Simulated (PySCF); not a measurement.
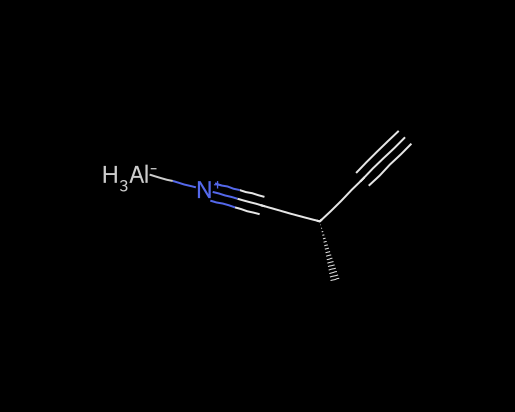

Figure drawn from computed geometries.

> Give its SMILES.

C#C[C@H](C)C#[N+][AlH3-]

> Give the formula, hydrogens included.

C5H8AlN.

> An optimisation with GFN2-xTB gave a structure of which point group?

C1.

Time and hardware: the TDDFT wB97X-D/def2-SVPD run behind this (15 atoms in its input) needed 72 s of wall time on one thread of Arm Neoverse N1, with a peak memory of 0.89 GiB. The host was shared, so the time is rough.
